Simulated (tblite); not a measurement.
# A workflow on C3H8Al− (SMILES C=C[CH2][AlH3-])

Aim: a geometry optimisation (GFN1-xTB), then vibrational wavenumbers, then energy and one-electron properties (GFN1-xTB), then ionisation and attachment energies (GFN1-xTB) of C3H8Al−. The job is set up through a Python script.

The calculation is run with tblite 0.8.0.

8 further runs of the same task are left out: 8 set aside as unsound or not needed.

## (1) The system as given

The species is C3H8Al− (12 atoms), meant as a singlet with charge -1. SMILES: `C=C[CH2][AlH3-]`. Geometry: a GFN2-xTB relaxation, a rough one for these elements and not checked as a minimum. This is one conformer, not always the lowest. The run starts from this shape.

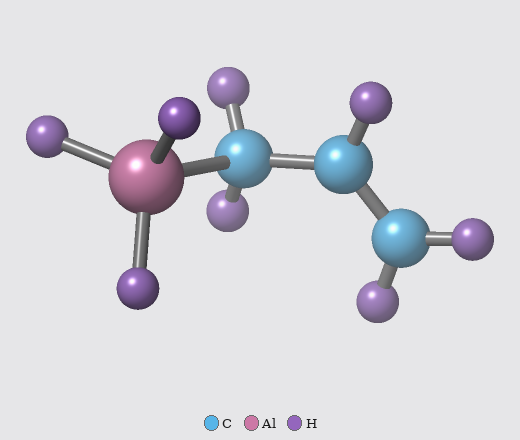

The structure, seen from a chosen angle (carbon blue, aluminium pink, hydrogen purple).

## (2) A structure relaxation at GFN1-xTB (GB ε = 78.4, born kernel p16) (run 1)

Input file job.py:

```python
# GFN1-xTB geometry optimisation
import json
import numpy as np
from tblite.interface import Calculator
from scipy.optimize import minimize

symbols = ["C", "C", "C", "Al", "H", "H", "H", "H", "H", "H", "H", "H"]
numbers = np.array([6, 6, 6, 13, 1, 1, 1, 1, 1, 1, 1, 1])
positions = np.array([
    [-1.358270, 1.609010, 0.165040],
    [-0.277940, 0.968390, 0.612290],
    [-0.075280, -0.475850, 0.655990],
    [1.128680, -1.257230, -0.862250],
    [-2.223890, 1.072090, -0.191270],
    [-1.402750, 2.685970, 0.088390],
    [0.567690, 1.566390, 0.943310],
    [-1.040600, -1.001870, 0.628190],
    [0.423070, -0.759280, 1.595880],
    [2.428020, -0.327750, -1.069090],
    [0.271880, -1.352570, -2.220120],
    [1.559410, -2.727300, -0.346360],
]) / 0.52917721  # angstrom to bohr

tb = Calculator("GFN1-xTB", numbers, positions, charge=-1, uhf=0)
tb.set("verbosity", 0)
tb.set("accuracy", 0.1)
tb.add("gb-solvation", 78.4, "p16")
last, frames, energies, grads = [None], [], [], []

def fun(x):
    tb.update(x.reshape(-1, 3))
    last[0] = tb.singlepoint(last[0])
    return float(last[0].get('energy')), last[0].get('gradient').ravel()

def show(x):
    e, g = fun(x)
    frames.append(x.reshape(-1, 3).tolist())
    energies.append(e)
    grads.append(g.reshape(-1, 3).tolist())
    print(f"{len(energies) - 1:4d} {e:16.9f} {np.abs(g).max():12.3e} {np.linalg.norm(g):12.3e}")

print("step      energy/Eh       max grad     grad norm")
show(positions.ravel())
opt = minimize(fun, positions.ravel(), jac=True, method="BFGS", callback=show, options={"gtol": 0.0001, "maxiter": 500})
print("converged:", opt.success, "-", opt.message)
fun(opt.x)
wfn = last[0]
final = opt.x.reshape(-1, 3)
print("final geometry (angstrom)")
for s, p in zip(symbols, final * 0.529177210903):
    print(f"{s:<2} {p[0]:12.6f} {p[1]:12.6f} {p[2]:12.6f}")
print(f"Total energy: {wfn.get('energy'):.8f} Eh")
eps = np.atleast_2d(wfn.get("orbital-energies")) * 27.211386
occ = np.atleast_2d(wfn.get("orbital-occupations"))
filled = occ.sum(axis=0) if eps.shape[0] == 1 else occ[0]
homo = np.nonzero(filled > 0.5)[0].max()
print("  MO   occupation   energy/eV")
for i in range(max(0, homo - 4), min(eps.shape[1], homo + 5)):
    print(f"{i + 1:4d} {filled[i]:10.4f} {eps[0, i]:12.4f}")
mu = wfn.get("dipole") * 2.541746
print(f"|mu|: {np.linalg.norm(mu):.4f} D, components " + " ".join(f"{c:.4f}" for c in mu))
q = wfn.get("charges")
print("Charges:", " ".join(f"{s}{i + 1}={c:+.4f}" for i, (s, c) in enumerate(zip(symbols, q))))
out = {k: np.asarray(wfn.get(k)).tolist() for k in ("energy", "gradient", "charges", "dipole", "orbital-energies", "orbital-occupations")}
out.update(symbols=symbols, positions=(positions * 0.529177210903).tolist(), final=final.tolist(), frames=frames, step_energies=energies, grads=grads, success=bool(opt.success))
json.dump(out, open("results.json", "w"))
```

On the command line:

```console
$ python job.py
```

What it wrote:

```text
step      energy/Eh       max grad     grad norm
   0    -12.221859454    1.101e-02    1.744e-02
   1    -12.222101662    4.732e-03    1.157e-02
   2    -12.222366647    3.141e-03    8.335e-03
   3    -12.222456631    4.261e-03    7.848e-03
   4    -12.222567169    3.400e-03    7.373e-03
   5    -12.222664928    3.242e-03    7.181e-03
   6    -12.222754351    2.700e-03    6.337e-03
   7    -12.222807362    1.802e-03    4.825e-03
   8    -12.222840238    1.695e-03    4.133e-03
   9    -12.222872545    1.791e-03    4.525e-03
  10    -12.222914107    2.552e-03    4.996e-03
  11    -12.222949639    2.054e-03    4.161e-03
  12    -12.222969699    8.328e-04    2.793e-03
  13    -12.222980832    8.356e-04    2.357e-03
  14    -12.222990802    1.385e-03    2.512e-03
  15    -12.223001146    1.445e-03    2.419e-03
  16    -12.223008698    7.571e-04    1.732e-03
  17    -12.223012458    4.841e-04    1.232e-03
  18    -12.223014949    4.919e-04    1.307e-03
  19    -12.223018915    9.153e-04    1.791e-03
  20    -12.223025541    1.202e-03    2.426e-03
  21    -12.223036627    1.345e-03    3.020e-03
  22    -12.223053805    1.321e-03    3.353e-03
  23    -12.223071498    1.353e-03    2.984e-03
  24    -12.223082260    1.077e-03    2.318e-03
  25    -12.223092242    9.093e-04    2.164e-03
  26    -12.223100633    9.976e-04    2.488e-03
  27    -12.223112705    1.168e-03    2.816e-03
  28    -12.223126484    1.265e-03    2.813e-03
  29    -12.223140869    1.512e-03    2.767e-03
  30    -12.223156234    1.449e-03    3.123e-03
  31    -12.223176986    1.336e-03    3.779e-03
  32    -12.223205091    1.598e-03    4.119e-03
  33    -12.223233037    1.489e-03    3.545e-03
  34    -12.223251758    9.193e-04    2.829e-03
  35    -12.223265616    9.671e-04    2.880e-03
  36    -12.223283396    1.293e-03    3.457e-03
  37    -12.223307296    1.747e-03    3.780e-03
  38    -12.223328829    1.538e-03    2.969e-03
  39    -12.223339868    7.300e-04    1.820e-03
  40    -12.223344788    5.577e-04    1.511e-03
  41    -12.223348806    6.240e-04    1.550e-03
  42    -12.223353498    6.047e-04    1.483e-03
  43    -12.223357192    4.652e-04    1.187e-03
  44    -12.223359432    3.000e-04    1.008e-03
  45    -12.223361218    3.871e-04    1.011e-03
  46    -12.223363248    3.845e-04    9.878e-04
  47    -12.223364917    2.942e-04    7.532e-04
  48    -12.223365757    1.797e-04    5.170e-04
  49    -12.223366187    1.828e-04    4.984e-04
  50    -12.223366732    2.143e-04    5.977e-04
  51    -12.223367611    2.986e-04    7.257e-04
  52    -12.223368930    3.356e-04    7.759e-04
  53    -12.223370109    2.604e-04    6.458e-04
  54    -12.223370764    2.010e-04    5.158e-04
  55    -12.223371251    1.664e-04    4.994e-04
  56    -12.223371741    1.889e-04    5.162e-04
  57    -12.223372301    1.977e-04    4.673e-04
  58    -12.223372704    1.517e-04    3.619e-04
  59    -12.223372934    1.758e-04    3.297e-04
  60    -12.223373140    1.761e-04    3.615e-04
  61    -12.223373464    1.504e-04    4.196e-04
  62    -12.223373943    1.474e-04    4.480e-04
  63    -12.223374367    1.511e-04    3.836e-04
  64    -12.223374628    1.213e-04    3.198e-04
  65    -12.223374807    1.066e-04    3.215e-04
  66    -12.223375054    1.200e-04    3.656e-04
  67    -12.223375436    1.488e-04    4.196e-04
  68    -12.223375924    1.538e-04    4.291e-04
  69    -12.223376284    1.679e-04    3.872e-04
  70    -12.223376552    1.835e-04    3.683e-04
  71    -12.223376839    1.722e-04    3.891e-04
  72    -12.223377288    2.129e-04    4.396e-04
  73    -12.223377915    2.179e-04    4.779e-04
  74    -12.223378446    1.726e-04    4.582e-04
  75    -12.223378833    1.531e-04    4.361e-04
  76    -12.223379200    1.222e-04    4.508e-04
  77    -12.223379778    1.783e-04    5.131e-04
  78    -12.223380663    1.918e-04    5.965e-04
  79    -12.223381720    2.421e-04    6.568e-04
  80    -12.223382591    3.067e-04    6.566e-04
  81    -12.223383419    2.853e-04    6.529e-04
  82    -12.223384358    2.154e-04    6.439e-04
  83    -12.223385435    2.167e-04    5.640e-04
  84    -12.223386200    1.935e-04    4.274e-04
  85    -12.223386541    1.488e-04    3.567e-04
  86    -12.223386761    1.478e-04    3.651e-04
  87    -12.223387115    1.879e-04    4.215e-04
  88    -12.223387692    2.080e-04    4.828e-04
  89    -12.223388563    2.114e-04    5.058e-04
  90    -12.223389298    1.708e-04    3.848e-04
  91    -12.223389590    1.242e-04    2.765e-04
  92    -12.223389728    1.200e-04    2.498e-04
  93    -12.223389848    1.071e-04    2.565e-04
  94    -12.223390046    1.068e-04    2.699e-04
  95    -12.223390346    1.111e-04    2.517e-04
  96    -12.223390591    7.744e-05    1.811e-04
converged: True - Optimization terminated successfully.
final geometry (angstrom)
C     -1.351954     1.543077     0.072626
C     -0.273318     0.984481     0.625846
C     -0.015571    -0.468377     0.740088
Al     1.081445    -1.230895    -0.835224
H     -2.171529     0.949364    -0.318187
H     -1.470215     2.617452     0.008189
H      0.511157     1.639906     1.008351
H     -0.972843    -1.009297     0.802961
H      0.516815    -0.662556     1.684284
H      2.495681    -0.476715    -1.011030
H      0.270494    -1.093193    -2.218989
H      1.379858    -2.793248    -0.558914
Total energy: -12.22339059 Eh
  MO   occupation   energy/eV
   8     2.0000     -12.2503
   9     2.0000     -11.8512
  10     2.0000     -11.2754
  11     2.0000     -11.2407
  12     2.0000      -9.9644
  13     0.0000      -5.6056
  14     0.0000      -2.8518
  15     0.0000      -2.5228
  16     0.0000      -2.3764
|mu|: 7.9479 D, components -4.3921 4.6694 4.6984
Charges: C1=-0.1711 C2=+0.0018 C3=-0.2114 Al4=-0.0006 H5=+0.0164 H6=+0.0097 H7=+0.0108 H8=+0.0311 H9=+0.0235 H10=-0.2378 H11=-0.2330 H12=-0.2395
```

Run time: 0.78 s. Hardware: 1 thread of Intel Xeon 6975P-C (Granite Rapids), shared host.

Steps, from the record of the run:

```tsv
step	energy from the first frame kept (eV)	largest force (eV/Å)
0	0.0000	0.5934
4	-0.0193	0.2536
8	-0.0267	0.0961
12	-0.0302	0.0517
16	-0.0313	0.0432
20	-0.0317	0.0682
24	-0.0333	0.0665
28	-0.0345	0.0758
32	-0.0366	0.0951
36	-0.0387	0.0702
40	-0.0404	0.0331
44	-0.0408	0.0211
48	-0.0410	0.0111
52	-0.0411	0.0187
56	-0.0412	0.0133
60	-0.0412	0.0103
64	-0.0412	0.0081
68	-0.0413	0.0092
72	-0.0413	0.0112
76	-0.0414	0.0090
80	-0.0414	0.0207
84	-0.0415	0.0101
88	-0.0416	0.0116
92	-0.0416	0.0062
96	-0.0417	0.0048
```

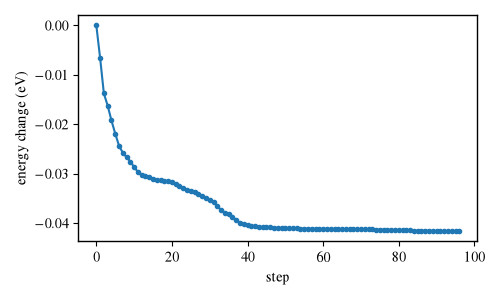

Energy along the run.

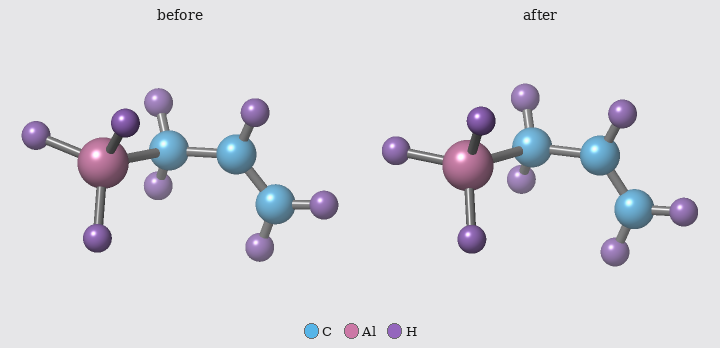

Before and after, at one scale.

After the run. Bond lengths: C1–C2 1.335 Å, C2–C3 1.480 Å, C3–Al4 2.066 Å, C1–H5 1.085 Å, C1–H6 1.083 Å, C2–H7 1.091 Å, C3–H8 1.101 Å, C3–H9 1.101 Å, Al4–H10 1.612 Å, Al4–H11 1.610 Å, Al4–H12 1.614 Å. Some angles: C1–C2–C3 125.7°, C2–C3–Al4 113.3°, C1–C2–H7 118.3°, C3–C2–H7 115.9°, C2–C1–H5 122.1°, C2–C1–H6 121.9°, C2–C3–H8 109.6°, C2–C3–H9 108.9°, Al4–C3–H8 108.9°, Al4–C3–H9 109.4°.

## (3) Vibrational wavenumbers at GFN1-xTB (GB ε = 78.4, born kernel p16) (run 2)

Input file start.xyz:

```xyz
12
start geometry
C     -1.351954     1.543077     0.072626
C     -0.273318     0.984481     0.625846
C     -0.015571    -0.468377     0.740088
Al     1.081445    -1.230895    -0.835224
H     -2.171529     0.949364    -0.318187
H     -1.470215     2.617452     0.008189
H      0.511157     1.639906     1.008351
H     -0.972843    -1.009297     0.802961
H      0.516815    -0.662556     1.684284
H      2.495681    -0.476715    -1.011030
H      0.270494    -1.093193    -2.218989
H      1.379858    -2.793248    -0.558914
```

Input file run.py:

```python
import json
import numpy as np
from tblite.interface import Calculator
from tblite.interface import symbols_to_numbers
from ase.data import atomic_masses

symbols = list(map(str, np.loadtxt("start.xyz", skiprows=2, usecols=0, dtype=str, ndmin=1)))
numbers = np.array(symbols_to_numbers(symbols))
positions = np.loadtxt("start.xyz", skiprows=2, usecols=(1, 2, 3), ndmin=2) / 0.529177210903

calculator = Calculator("GFN1-xTB", numbers, positions, charge=-1, uhf=0)
calculator.set("verbosity", 0)
calculator.set("accuracy", 0.1)
calculator.add("gb-solvation", 78.4, "p16")
wfn = calculator.singlepoint()
h = 0.005  # bohr
n = positions.size
H, D = np.zeros((n, n)), np.zeros((n, 3))
for a in range(n):
    g, d = [], []
    for sign in (1, -1):
        x = positions.ravel().copy()
        x[a] += sign * h
        calculator.update(x.reshape(-1, 3))
        y = calculator.singlepoint()
        g.append(y.get('gradient').ravel())
        d.append(y.get('dipole'))
    H[a], D[a] = (g[0] - g[1]) / (2 * h), (d[0] - d[1]) / (2 * h)
mass = np.repeat(atomic_masses[numbers], 3)
H = (H + H.T) / 2 / np.sqrt(np.outer(mass, mass))
# project out translations and rotations
com = positions - atomic_masses[numbers] @ positions / atomic_masses[numbers].sum()
T = [np.tile(v, len(numbers)) for v in np.eye(3)] + [np.cross(com, v).ravel() for v in np.eye(3)]
U, sv, _ = np.linalg.svd((np.array(T) * np.sqrt(mass)).T)
Q = U[:, (sv > 1e-3 * sv.max()).sum():]
w, V = np.linalg.eigh(Q.T @ H @ Q)
freq = np.sign(w) * np.sqrt(np.abs(w)) * 5140.487
inten = (((Q @ V).T / np.sqrt(mass)) @ D) ** 2
inten = inten.sum(axis=1) * 974.88
print(f"E = {wfn.get('energy'):.8f} Eh, max gradient {np.abs(wfn.get('gradient')).max():.2e} Eh/bohr")
print("mode   frequency/cm^-1   IR/(km/mol)")
for i, (v, s) in enumerate(zip(freq, inten), 1):
    print(f"{i:4d} {v:14.2f} {s:14.3f}")
zpe = freq[freq > 0].sum() / 2 / 219474.63
print(f"imaginary modes: {(freq < -10).sum()}, zero-point energy {zpe:.6f} Eh = {zpe * 2625.4996:.4f} kJ/mol")
out = {k: np.asarray(wfn.get(k)).tolist() for k in ("energy", "gradient", "charges", "dipole", "orbital-energies", "orbital-occupations")}
out.update(symbols=symbols, positions=(positions * 0.529177210903).tolist(), frequencies=freq.tolist(), intensities=inten.tolist(), zpe=zpe)
json.dump(out, open("results.json", "w"))
```

On the command line:

```console
$ python run.py
```

What it wrote:

```text
E = -12.22339059 Eh, max gradient 7.73e-05 Eh/bohr
mode   frequency/cm^-1   IR/(km/mol)
   1          87.38          5.145
   2         112.73          0.532
   3         158.71          1.176
   4         378.05         25.955
   5         424.65        116.897
   6         455.63        135.865
   7         496.03        288.217
   8         641.97        395.899
   9         646.45        160.873
  10         718.00       1664.930
  11         768.34        519.466
  12         779.46        514.300
  13         783.61         88.664
  14         940.68         24.688
  15         990.52         14.900
  16        1016.40         94.994
  17        1055.19        298.012
  18        1185.45         35.868
  19        1287.06          2.927
  20        1396.19         21.298
  21        1441.96         14.044
  22        1468.97        899.345
  23        1474.25        884.708
  24        1521.60        404.075
  25        1659.76        198.634
  26        2886.65         53.916
  27        2907.42         70.977
  28        3017.63         66.550
  29        3073.92         15.278
  30        3123.45         41.492
imaginary modes: 0, zero-point energy 0.084060 Eh = 220.6996 kJ/mol
```

Run time: 0.36 s. Hardware: 1 thread of Intel Xeon 6975P-C (Granite Rapids), shared host.

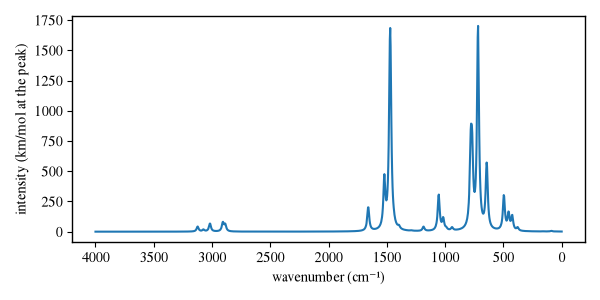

Harmonic infrared spectrum, unscaled, lines broadened by 10 cm⁻¹.

## (4) The charge distribution at GFN1-xTB (run 3)

Input file input.xyz:

```xyz
12

C     -1.351954     1.543077     0.072626
C     -0.273318     0.984481     0.625846
C     -0.015571    -0.468377     0.740088
Al     1.081445    -1.230895    -0.835224
H     -2.171529     0.949364    -0.318187
H     -1.470215     2.617452     0.008189
H      0.511157     1.639906     1.008351
H     -0.972843    -1.009297     0.802961
H      0.516815    -0.662556     1.684284
H      2.495681    -0.476715    -1.011030
H      0.270494    -1.093193    -2.218989
H      1.379858    -2.793248    -0.558914
```

Input file xtb_job.py:

```python
import json
import numpy as np
from tblite.interface import Calculator
from tblite.interface import symbols_to_numbers

symbols = list(map(str, np.loadtxt("input.xyz", skiprows=2, usecols=0, dtype=str, ndmin=1)))
numbers = np.array(symbols_to_numbers(symbols))
positions = np.loadtxt("input.xyz", skiprows=2, usecols=(1, 2, 3), ndmin=2) / 0.52917721

def energy(solvent=None):
    tb = Calculator("GFN1-xTB", numbers, positions, charge=-1, uhf=0)
    tb.set("verbosity", 0)
    if solvent:
        tb.add("gbsa-solvation", solvent)
    return tb.singlepoint()

sp = energy()
solvents = ["water", "acetonitrile", "methanol", "acetone"]
runs = [energy(s) for s in solvents]
print(f"gas phase: E = {sp.get('energy'):.8f} Eh, dipole {np.linalg.norm(sp.get('dipole')) * 2.541746:.3f} D")
print("solvent          dG(solv)/eV   dipole/D")
for s, x in zip(solvents, runs):
    print(f"{s:<14} {(x.get('energy') - sp.get('energy')) * 27.211386:12.4f} {np.linalg.norm(x.get('dipole')) * 2.541746:12.3f}")
out = {k: np.asarray(sp.get(k)).tolist() for k in ("energy", "gradient", "charges", "dipole", "orbital-energies", "orbital-occupations")}
out.update(symbols=symbols, positions=(positions * 0.529177210903).tolist(), state_energies=[float(x.get("energy")) for x in runs], state_dipoles=[float(np.linalg.norm(x.get("dipole"))) for x in runs])
json.dump(out, open("results.json", "w"))
```

On the command line:

```console
$ python xtb_job.py
```

What it wrote:

```text
gas phase: E = -12.13508732 Eh, dipole 7.015 D
solvent          dG(solv)/eV   dipole/D
water               -2.0281        7.306
acetonitrile        -2.3019        7.448
methanol            -2.1519        7.343
acetone             -2.2823        7.590
```

It took 0.12 s on 1 thread of Intel Xeon 6975P-C (Granite Rapids), shared host.

Atomic charges (e):

```tsv
atom	Mulliken
C1	-0.182
C2	+0.016
C3	-0.183
Al4	+0.056
H5	+0.002
H6	-0.018
H7	-0.014
H8	+0.000
H9	-0.005
H10	-0.225
H11	-0.218
H12	-0.228
```

(Part 1 of 2 ends here.)
